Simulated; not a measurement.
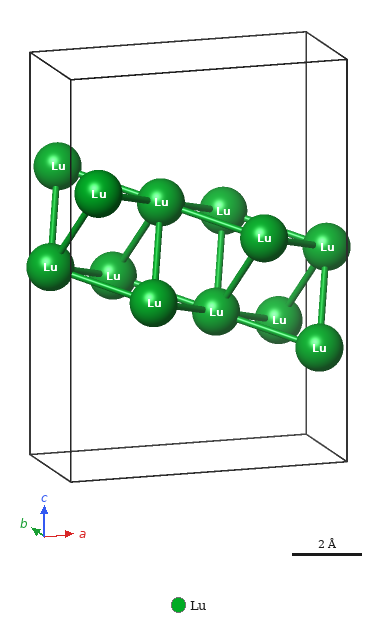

*The input geometry (ball-and-stick view of the cell of the calculation, with the vacuum cut short, seen slightly off an axis). An atom can appear more than once, as a periodic image.*

## Geometry relaxation of Lu (part 1 of 3)

The run: geometry relaxation of Lu (slab, 7 atoms in the cell). Method and program: DFT, PBEsol, PAW with the program's default frozen-core files, scalar-relativistic.

The run did not end well. It belongs to a series of runs on one base structure; here: atoms relaxed, PAW files.

## Input
```yaml
crystal:
  lattice:
    - [8.5473353482, 0.0, 0.0]
    - [0.0, 3.822484573, 0.0]
    - [0.0, 0.0, 21.1284]
  atoms:
    - { symbol: Lu, position: [0.9, 0.0, 0.3786372558] }
    - { symbol: Lu, position: [0.6, 0.5, 0.4190915039] }
    - { symbol: Lu, position: [0.3, 0.0, 0.4595457519] }
    - { symbol: Lu, position: [0.0, 0.5, 0.5] }
    - { symbol: Lu, position: [0.7, 0.0, 0.5404542481] }
    - { symbol: Lu, position: [0.4, 0.5, 0.5809084961] }
    - { symbol: Lu, position: [0.1, 0.0, 0.6213627442] }
kpoints:
  mp_grid: { grid: [5, 10, 1] }
scf:
  occupations: { method: fermi_dirac, width: 0.08 }
hamiltonian:
  xc: pbesol
  pseudopotentials: { kind: paw }
output:
  forces: true
  stress: true
  eigenvalues: true
relax:
  f_tol: 0.01
  max_steps: 40
efield:
  axis: 3
  amplitude: 0
  dipole_correction: true
```

Command:
```bash
dft run input.yaml --threads 3 --pin off --max-ram 8192MiB --backend cpu --events-out ev --progress --plain --runs-dir out
```

## Output
```
Warning: output.stress: scf.convergence.dr2_threshold = 1e-7 eV (the SCF's general default) is looser than the 7e-10 eV advised for a printed stress (1e-10 eV for each atom of the cell: 7). What an SCF threshold leaves in a stress goes as its square root, and in the free energy as the threshold itself, and one threshold admits the most on a small cell: of the crystals measured, under no hybrid functional and no lock of the moments, on runs that ended without the residual-converged pass, on stresses that held no estimate of that error, the worst erred by over 100 MPa in a component at 1e-7 eV an atom and by under 5 at 1e-10. Every solve of this run answers to scf.convergence.dr2_threshold, and the tensor of one is reported: a single SCF on the reported geometry and on this run's grids (its basis.xc_grid and basis.ecutrho_ratio typed), with scf.convergence.dr2_threshold at 7e-10 eV or tighter, prints it and tightens no other solve. Else set scf.convergence.dr2_threshold to 7e-10 eV or tighter. The threshold is an SCF's pass mark: one that does not reach it within its budget of iterations ends unconverged, or closes short of it on a stop that the run arms, and scf.convergence.dr2_threshold's page says what that costs each kind of run
Engine: dft, aarch64-unknown-linux-gnu
Pseudopotentials: kind: paw
Pseudopotential: Lu, paw, valence charge 25, recommended cutoff 420 eV (normal), Lu.paw
Functional definition: PBEsol
  exchange = pbesol_x
  correlation = pbesol_c
Crystal: 7 atoms, lattice volume = 690.308 Å³
Basis set: ecut = 420 eV, 13547 PW (Γ), exchange–correlation on 120×54×288 points (8 copies of the dense FFT grid, shifted against one another)
Bands: 105, of which v1, the nominal top of the filled ones, is band 88 counted from 1 (87 counted from 0)
Symmetry: 2 space group operations
k-points: 18 of 50 (time reversal used)
Non-local potential: Lu, projectors of the file, l = 0: 3, l = 1: 2, l = 2: 2, l = 3: 3
PAW form: soft (Blöchl's): semilocal exchange-correlation on the pseudo side does not see the compensation charge
PAW frozen core: Lu, regenerated for the run's functional, and the local potential with it (the file was generated under x = pbe(κ = 0.804, μ = 0.2195149727645171), c = pbe(β = 0.06672455060314922))
PAW one-centre angular grid: Lu, 590 points (default); XC on 64 Gauss nodes
Initial density: superposition of atomic densities (neutral atoms: chi_scale 0, normalization atom), corrected by the library's trained network
Initial wavefunctions: pseudopotential atomic-orbital guess
Functional: x = pbesol(κ = 0.804, μ = 0.12345679012345678), c = pbesol(β = 0.046)
SCF iter   1: F=—  HF=-102274.644758 eV  |F-HF|=—  |Δ(HF+E_count)|=         —  Δρ=2.47e-3  dr2=1.18e-1  ethr=1.77e-3  p=0.000 e·Å  D=4.55e-14 V/Å  ΔV_dip=-0.00 eV  dr2_dipole=2.92e-10  V_vac-E_F(+/−)=3.26/3.26 eV  ⟨swp⟩=9.7  Hψ=8400  notcnv=0
efield: sawtooth ramp at fractional position 0.9500 (placed from the atoms, in the widest stretch of the axis that holds none; the zero of the levels goes with the place), width 0.1000; the density the first Hamiltonian is built on has a dipole p = 0.000 e·Å; the dipole correction subtracts the counter field D = 4.55e-14 V/Å, which shifts the + side's vacuum level by -0.00 eV against the − side's; the planar-averaged density in the ramp window peaks in size at 3.0e-5 e/Å³
preconditioner: auto → LDOS  [metal: Δε(μ)=0.009 eV  Ē_g=11.928 eV  σ=0.080 eV  W_gap=0.03  n_scr=116 (ndim 8)  ℏωp=17.9 eV  f_vac=0.625  D(μ)=18.60/eV (n_scr^D=126)  β→1.0]
SCF iter   2: F=—  HF=-102274.636133 eV  |F-HF|=—  |Δ(HF+E_count)|=   8.62e-3  Δρ=1.81e-3  dr2=2.52e-2  ethr=6.73e-5  p=0.000 e·Å  D=9.73e-8 V/Å  ΔV_dip=-0.00 eV  dr2_dipole=2.34e-9  V_vac-E_F(+/−)=3.23/3.23 eV  ⟨swp⟩=4.1  Hψ=5605  notcnv=0
SCF iter   3: F=—  HF=-102274.626853 eV  |F-HF|=—  |Δ(HF+E_count)|=   9.28e-3  Δρ=2.09e-3  dr2=2.40e-2  ethr=1.44e-5  p=-0.000 e·Å  D=-6.16e-7 V/Å  ΔV_dip=0.00 eV  dr2_dipole=3.84e-9  V_vac-E_F(+/−)=3.25/3.25 eV  ⟨swp⟩=4.1  Hψ=6312  notcnv=0
SCF iter   4: F=—  HF=-102274.606293 eV  |F-HF|=—  |Δ(HF+E_count)|=   2.06e-2  Δρ=5.61e-4  dr2=3.03e-3  ethr=1.37e-5  p=-0.000 e·Å  D=-7.85e-7 V/Å  ΔV_dip=0.00 eV  dr2_dipole=1.35e-9  V_vac-E_F(+/−)=3.24/3.24 eV  ⟨swp⟩=3.1  Hψ=4014  notcnv=0
SCF iter   5: F=—  HF=-102274.605269 eV  |F-HF|=—  |Δ(HF+E_count)|=   1.02e-3  Δρ=2.86e-4  dr2=6.37e-4  ethr=1.73e-6  p=-0.000 e·Å  D=-5.41e-7 V/Å  ΔV_dip=0.00 eV  dr2_dipole=3.08e-9  V_vac-E_F(+/−)=3.24/3.24 eV  ⟨swp⟩=3.0  Hψ=3828  notcnv=0
SCF iter   6: F=—  HF=-102274.604688 eV  |F-HF|=—  |Δ(HF+E_count)|=   5.81e-4  Δρ=9.07e-5  dr2=1.19e-4  ethr=3.64e-7  p=-0.000 e·Å  D=-3.70e-7 V/Å  ΔV_dip=0.00 eV  dr2_dipole=1.16e-9  V_vac-E_F(+/−)=3.24/3.24 eV  ⟨swp⟩=3.0  Hψ=4333  notcnv=0
SCF iter   7: F=—  HF=-102274.604687 eV  |F-HF|=—  |Δ(HF+E_count)|=   7.60e-7  Δρ=7.06e-5  dr2=5.33e-5  ethr=6.79e-8  p=-0.000 e·Å  D=-3.13e-7 V/Å  ΔV_dip=0.00 eV  dr2_dipole=1.50e-9  V_vac-E_F(+/−)=3.23/3.23 eV  ⟨swp⟩=3.0  Hψ=4582  notcnv=0
SCF iter   8: F=—  HF=-102274.604679 eV  |F-HF|=—  |Δ(HF+E_count)|=   8.13e-6  Δρ=1.83e-5  dr2=3.09e-6  ethr=3.05e-8  p=-0.000 e·Å  D=-1.04e-7 V/Å  ΔV_dip=0.00 eV  dr2_dipole=1.96e-10  V_vac-E_F(+/−)=3.23/3.23 eV  ⟨swp⟩=3.0  Hψ=4117  notcnv=0
SCF iter   9: F=-102274.604680 eV  HF=-102274.604680 eV  |F-HF|=3.29e-7  |Δ(HF+E_count)|=   8.87e-7  Δρ=9.90e-6  dr2=9.03e-7  ethr=1.43e-9  p=-0.000 e·Å  D=-6.61e-8 V/Å  ΔV_dip=0.00 eV  dr2_dipole=5.20e-11  V_vac-E_F(+/−)=3.23/3.23 eV  ⟨swp⟩=12.4  Hψ=13310  notcnv=0
SCF 1 converged in 9 iterations: F = -102274.604680 eV  dr2 = 9.03e-7
  greatest PAW one-centre occupation: 0.998 electrons in one spin orbital (limit 2), on the Lu atom at site 3 (counted from 0), in its partial waves of l = 0
relax step   1: F+E_penalty+E_count = -102274.60467991 eV  Δ(F+E_penalty+E_count) = +0.000e0 eV  max|allowed force component| = 5.395e-1 eV/Å  Δτ_max = 0.0000 Å  (9 SCF iters, dr2 threshold 2.50e-6 eV, accepted)
Initial density: handed on by an earlier stage of this run
Initial wavefunctions: those handed on with the density
iter 1 solved again at ethr=1.83e-3 eV; its pass at ethr=3.10e-3 eV (dr2=3.19e0 eV) is discarded
SCF iter   1: F=—  HF=-102275.146212 eV  |F-HF|=—  |Δ(HF+E_count)|=         —  Δρ=6.80e-3  dr2=3.22e0  ethr=1.83e-3  p=-0.000 e·Å  D=-6.61e-8 V/Å  ΔV_dip=0.00 eV  dr2_dipole=2.08e-10  V_vac-E_F(+/−)=3.33/3.33 eV  ⟨swp⟩=1.7  Hψ=7879  notcnv=0  defer=1
efield: sawtooth ramp at fractional position 0.9500 (handed on by an earlier solve), width 0.1000; the density the first Hamiltonian is built on has a dipole p = -0.000 e·Å; the dipole correction subtracts the counter field D = -6.61e-8 V/Å, which shifts the + side's vacuum level by +0.00 eV against the − side's; the planar-averaged density in the ramp window peaks in size at 2.0e-6 e/Å³
preconditioner: auto → LDOS  [metal: Δε(μ)=0.010 eV  Ē_g=12.019 eV  σ=0.080 eV  W_gap=0.03  n_scr=116 (ndim 8)  ℏωp=17.9 eV  f_vac=0.638  D(μ)=14.89/eV (n_scr^D=90)  β→1.0]
SCF iter   2: F=—  HF=-102274.969966 eV  |F-HF|=—  |Δ(HF+E_count)|=   1.76e-1  Δρ=4.95e-3  dr2=4.50e-1  ethr=1.83e-3  p=0.000 e·Å  D=2.21e-8 V/Å  ΔV_dip=-0.00 eV  dr2_dipole=1.66e-10  V_vac-E_F(+/−)=3.12/3.12 eV  ⟨swp⟩=5.3  Hψ=3809  notcnv=0  defer=1
SCF iter   3: F=—  HF=-102274.885753 eV  |F-HF|=—  |Δ(HF+E_count)|=   8.42e-2  Δρ=1.77e-3  dr2=5.14e-2  ethr=2.57e-4  p=0.000 e·Å  D=2.60e-9 V/Å  ΔV_dip=-0.00 eV  dr2_dipole=2.89e-12  V_vac-E_F(+/−)=3.19/3.19 eV  ⟨swp⟩=4.2  Hψ=4447  notcnv=0
SCF iter   4: F=—  HF=-102274.881609 eV  |F-HF|=—  |Δ(HF+E_count)|=   4.14e-3  Δρ=1.36e-3  dr2=4.34e-2  ethr=2.94e-5  p=-0.000 e·Å  D=-8.54e-9 V/Å  ΔV_dip=0.00 eV  dr2_dipole=1.84e-11  V_vac-E_F(+/−)=3.20/3.20 eV  ⟨swp⟩=2.1  Hψ=3748  notcnv=0
SCF iter   5: F=—  HF=-102274.875349 eV  |F-HF|=—  |Δ(HF+E_count)|=   6.26e-3  Δρ=5.05e-4  dr2=4.02e-3  ethr=2.48e-5  p=-0.000 e·Å  D=-3.55e-9 V/Å  ΔV_dip=0.00 eV  dr2_dipole=4.96e-12  V_vac-E_F(+/−)=3.20/3.20 eV  ⟨swp⟩=2.0  Hψ=3121  notcnv=0
SCF iter   6: F=—  HF=-102274.875599 eV  |F-HF|=—  |Δ(HF+E_count)|=   2.50e-4  Δρ=2.44e-4  dr2=5.16e-4  ethr=2.30e-6  p=-0.000 e·Å  D=-2.35e-9 V/Å  ΔV_dip=0.00 eV  dr2_dipole=4.17e-11  V_vac-E_F(+/−)=3.21/3.21 eV  ⟨swp⟩=2.0  Hψ=3523  notcnv=0
SCF iter   7: F=—  HF=-102274.875562 eV  |F-HF|=—  |Δ(HF+E_count)|=   3.69e-5  Δρ=1.30e-4  dr2=1.35e-4  ethr=2.95e-7  p=-0.000 e·Å  D=-2.60e-9 V/Å  ΔV_dip=0.00 eV  dr2_dipole=1.08e-15  V_vac-E_F(+/−)=3.21/3.21 eV  ⟨swp⟩=3.0  Hψ=3699  notcnv=0
SCF iter   8: F=—  HF=-102274.875624 eV  |F-HF|=—  |Δ(HF+E_count)|=   6.18e-5  Δρ=1.05e-4  dr2=1.17e-4  ethr=7.72e-8  p=0.000 e·Å  D=1.39e-8 V/Å  ΔV_dip=-0.00 eV  dr2_dipole=9.17e-12  V_vac-E_F(+/−)=3.21/3.21 eV  ⟨swp⟩=3.0  Hψ=3908  notcnv=0
SCF iter   9: F=—  HF=-102274.875593 eV  |F-HF|=—  |Δ(HF+E_count)|=   3.06e-5  Δρ=3.95e-5  dr2=2.21e-5  ethr=6.69e-8  p=0.000 e·Å  D=2.62e-8 V/Å  ΔV_dip=-0.00 eV  dr2_dipole=5.88e-12  V_vac-E_F(+/−)=3.21/3.21 eV  ⟨swp⟩=2.0  Hψ=3361  notcnv=0
SCF iter  10: F=-102274.875590 eV  HF=-102274.875594 eV  |F-HF|=4.00e-6  |Δ(HF+E_count)|=   1.09e-6  Δρ=2.00e-5  dr2=6.10e-6  ethr=1.04e-8  p=0.000 e·Å  D=3.09e-8 V/Å  ΔV_dip=-0.00 eV  dr2_dipole=4.36e-12  V_vac-E_F(+/−)=3.21/3.21 eV  ⟨swp⟩=11.4  Hψ=12752  notcnv=0
SCF 2 converged in 10 iterations: F = -102274.875590 eV  dr2 = 6.10e-6
relax step   2: F+E_penalty+E_count = -102274.87559015 eV  Δ(F+E_penalty+E_count) = -2.709e-1 eV  max|allowed force component| = 1.283e-1 eV/Å  Δτ_max = 0.1983 Å  (10 SCF iters, dr2 threshold 1.82e-5 eV, accepted)
iter 1 solved again at ethr=2.76e-4 eV; its pass at ethr=3.10e-3 eV (dr2=4.83e-1 eV) is discarded
SCF iter   1: F=—  HF=-102274.945969 eV  |F-HF|=—  |Δ(HF+E_count)|=         —  Δρ=2.83e-3  dr2=4.80e-1  ethr=2.76e-4  p=0.000 e·Å  D=3.09e-8 V/Å  ΔV_dip=-0.00 eV  dr2_dipole=4.21e-10  V_vac-E_F(+/−)=3.25/3.25 eV  ⟨swp⟩=1.8  Hψ=6021  notcnv=0  defer=2
efield: sawtooth ramp at fractional position 0.9500 (handed on by an earlier solve), width 0.1000; the density the first Hamiltonian is built on has a dipole p = 0.000 e·Å; the dipole correction subtracts the counter field D = 3.09e-8 V/Å, which shifts the + side's vacuum level by -0.00 eV against the − side's; the planar-averaged density in the ramp window peaks in size at 1.7e-6 e/Å³
preconditioner: auto → LDOS  [metal: Δε(μ)=0.003 eV  Ē_g=11.934 eV  σ=0.080 eV  W_gap=0.01  n_scr=116 (ndim 8)  ℏωp=17.9 eV  f_vac=0.641  D(μ)=15.86/eV (n_scr^D=102)  β→1.0]
SCF iter   2: F=—  HF=-102274.915546 eV  |F-HF|=—  |Δ(HF+E_count)|=   3.04e-2  Δρ=2.09e-3  dr2=5.74e-2  ethr=2.74e-4  p=-0.000 e·Å  D=-5.69e-8 V/Å  ΔV_dip=0.00 eV  dr2_dipole=3.91e-11  V_vac-E_F(+/−)=3.20/3.20 eV  ⟨swp⟩=5.2  Hψ=4292  notcnv=0  defer=2
SCF iter   3: F=—  HF=-102274.906181 eV  |F-HF|=—  |Δ(HF+E_count)|=   9.36e-3  Δρ=9.23e-4  dr2=9.58e-3  ethr=3.28e-5  p=-0.000 e·Å  D=-4.61e-8 V/Å  ΔV_dip=0.00 eV  dr2_dipole=5.87e-11  V_vac-E_F(+/−)=3.22/3.22 eV  ⟨swp⟩=3.0  Hψ=4087  notcnv=0  defer=2
SCF iter   4: F=—  HF=-102274.903992 eV  |F-HF|=—  |Δ(HF+E_count)|=   2.19e-3  Δρ=5.91e-4  dr2=9.16e-3  ethr=5.48e-6  p=-0.000 e·Å  D=-4.39e-8 V/Å  ΔV_dip=0.00 eV  dr2_dipole=3.11e-12  V_vac-E_F(+/−)=3.22/3.22 eV  ⟨swp⟩=3.7  Hψ=4504  notcnv=0  defer=1
SCF iter   5: F=—  HF=-102274.903062 eV  |F-HF|=—  |Δ(HF+E_count)|=   9.30e-4  Δρ=2.33e-4  dr2=7.35e-4  ethr=5.23e-6  p=-0.000 e·Å  D=-4.56e-8 V/Å  ΔV_dip=0.00 eV  dr2_dipole=1.96e-12  V_vac-E_F(+/−)=3.22/3.22 eV  ⟨swp⟩=2.0  Hψ=3045  notcnv=0  defer=1
SCF iter   6: F=—  HF=-102274.902856 eV  |F-HF|=—  |Δ(HF+E_count)|=   2.07e-4  Δρ=1.00e-4  dr2=6.51e-5  ethr=4.20e-7  p=-0.000 e·Å  D=-2.73e-8 V/Å  ΔV_dip=0.00 eV  dr2_dipole=1.07e-12  V_vac-E_F(+/−)=3.23/3.23 eV  ⟨swp⟩=2.0  Hψ=3422  notcnv=0  defer=1
SCF iter   7: F=—  HF=-102274.902881 eV  |F-HF|=—  |Δ(HF+E_count)|=   2.59e-5  Δρ=6.82e-5  dr2=3.71e-5  ethr=3.72e-8  p=-0.000 e·Å  D=-1.58e-8 V/Å  ΔV_dip=0.00 eV  dr2_dipole=3.16e-12  V_vac-E_F(+/−)=3.23/3.23 eV  ⟨swp⟩=3.0  Hψ=4782  notcnv=0  defer=1
SCF iter   8: F=—  HF=-102274.902869 eV  |F-HF|=—  |Δ(HF+E_count)|=   1.20e-5  Δρ=3.25e-5  dr2=1.08e-5  ethr=2.12e-8  p=-0.000 e·Å  D=-6.80e-9 V/Å  ΔV_dip=0.00 eV  dr2_dipole=4.54e-14  V_vac-E_F(+/−)=3.23/3.23 eV  ⟨swp⟩=3.0  Hψ=3925  notcnv=0  defer=1
SCF iter   9: F=—  HF=-102274.902868 eV  |F-HF|=—  |Δ(HF+E_count)|=   1.28e-6  Δρ=1.22e-5  dr2=1.66e-6  ethr=6.17e-9  p=-0.000 e·Å  D=-5.50e-9 V/Å  ΔV_dip=0.00 eV  dr2_dipole=5.18e-15  V_vac-E_F(+/−)=3.23/3.23 eV  ⟨swp⟩=2.2  Hψ=3378  notcnv=0  defer=1
SCF iter  10: F=-102274.902869 eV  HF=-102274.902869 eV  |F-HF|=3.81e-8  |Δ(HF+E_count)|=   5.99e-7  Δρ=5.21e-6  dr2=4.84e-7  ethr=5.88e-10  p=-0.000 e·Å  D=-3.11e-9 V/Å  ΔV_dip=0.00 eV  dr2_dipole=1.50e-13  V_vac-E_F(+/−)=3.23/3.23 eV  ⟨swp⟩=10.4  Hψ=12433  notcnv=0
SCF 3 converged in 10 iterations: F = -102274.902869 eV  dr2 = 4.84e-7
relax step   3: F+E_penalty+E_count = -102274.90286877 eV  Δ(F+E_penalty+E_count) = -2.728e-2 eV  max|allowed force component| = 1.083e-1 eV/Å  Δτ_max = 0.0661 Å  (10 SCF iters, dr2 threshold 1.03e-6 eV, accepted)
iter 1 solved again at ethr=3.65e-4 eV; its pass at ethr=3.10e-3 eV (dr2=6.39e-1 eV) is discarded
```

Timing: the run behind this (7 atoms in its input) was stopped at its time limit after 15 min of wall time on 3 threads of Arm Neoverse N1, with a peak memory of 2 GiB. The host was shared, so the time is rough. The program was a development build.
